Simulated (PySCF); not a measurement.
## Electronic structure of C₅H₁₂N₂Si (SMILES C/C(=N\N[SiH3])C1CC1) in real space

```xyz
20

C     0.0782   -2.1807    0.0507
C    -0.2894   -0.7150    0.0049
N     0.5432    0.2429   -0.0856
N     1.8740    0.0381   -0.1766
Si    2.9518    1.3847   -0.0394
C    -1.7241   -0.3590    0.0640
C    -2.1490    0.9131    0.7532
C    -2.2316    0.8180   -0.7308
H    -0.8031   -2.7949    0.2076
H     0.7813   -2.3734    0.8634
H     0.5484   -2.4842   -0.8863
H     2.1944   -0.9255   -0.1387
H     4.2497    0.7963   -0.3757
H     2.5144    2.4067   -0.9862
H     2.9686    1.9363    1.3210
H    -2.3888   -1.2088    0.1538
H    -1.3603    1.5189    1.1696
H    -3.0621    0.8989    1.3294
H    -1.4978    1.3603   -1.3052
H    -3.2028    0.7380   -1.1961
```

Geometry: GFN2-xTB.

Computed with PySCF 2.14.0, PBE0/pcSseg-1, SCF density, gas phase, non-relativistic.

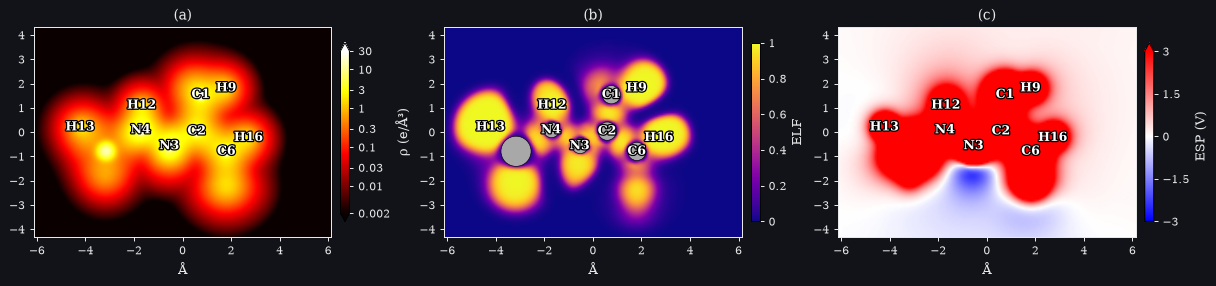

Figure 1. (a) electron density; (b) electron localisation function; (c) electrostatic potential on the plane of atoms N3, N4 and H12. Grey discs cover the atomic cores in the ELF map.

> Describe what can be read from this map.

The plane passes through C, N and H nuclei.
C–N (1.27 Å): the density is about 2.8 e/Å³ at the midpoint; the ELF peaks at about 0.90 between the atoms (localised, covalent bonding).
N–N (1.35 Å): ρ is about 2.4 e/Å³ halfway; the ELF peaks at about 0.90 between the atoms: a covalent bond.
C–C (1.48 Å): ρ is about 1.8 e/Å³ halfway; the ELF peaks at about 0.95 between the atoms; a covalent bond.
N–H (1.02 Å): the density is about 2.8 e/Å³ at the midpoint; the ELF climbs to about 1 towards the hydrogen, as it does in any bond to H: a covalent bond by its length.
C–H (1.09 Å): ρ is about 2 e/Å³ halfway; the ELF climbs to about 1 towards the hydrogen: a covalent bond by its length.
The ELF also peaks beside N3, away from the bonds: lone-pair regions.
In this plane, outside the dense part of the molecule, the potential is most negative (−2.4 V) near N3.

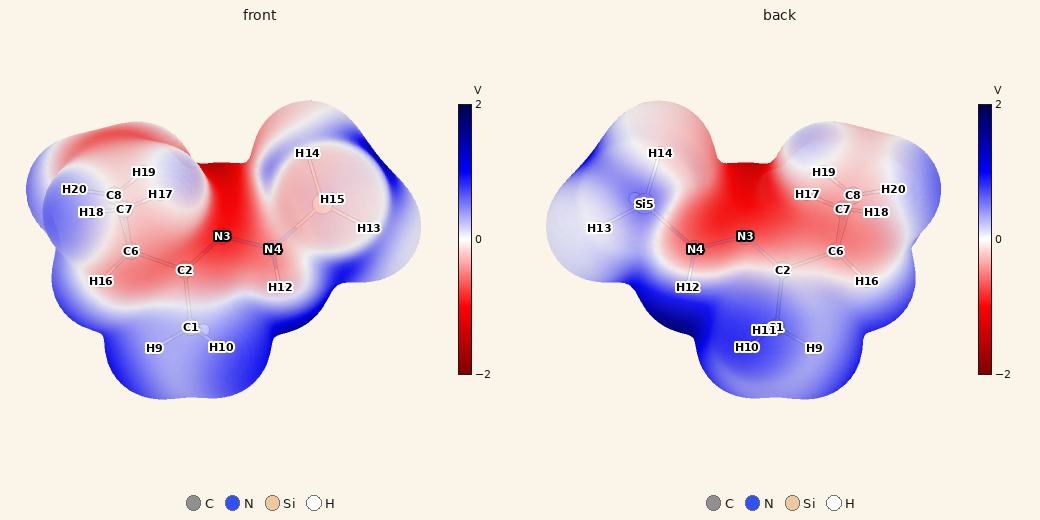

Figure 2. The electrostatic potential painted on the density surface at 0.002 e/bohr³, seen from the front and from behind; the colour scale runs from red (negative) to blue (positive).

> Where is the surface potential most negative and most positive?

The most negative region (about −1.4 V) lies over N3, the most positive (about +1.6 V) over H12. N3 is a likely acceptor of a hydrogen bond.

> How polar is the molecule by this calculation?

Its dipole moment is 1.96 D.

Run time: the PBE0/pcSseg-1 NMR shielding run behind this (20 atoms in its input) needed 54 s of wall time on one thread of Arm Neoverse V1, with a peak memory of 0.93 GiB. The host was shared with other jobs, which can slow a run.
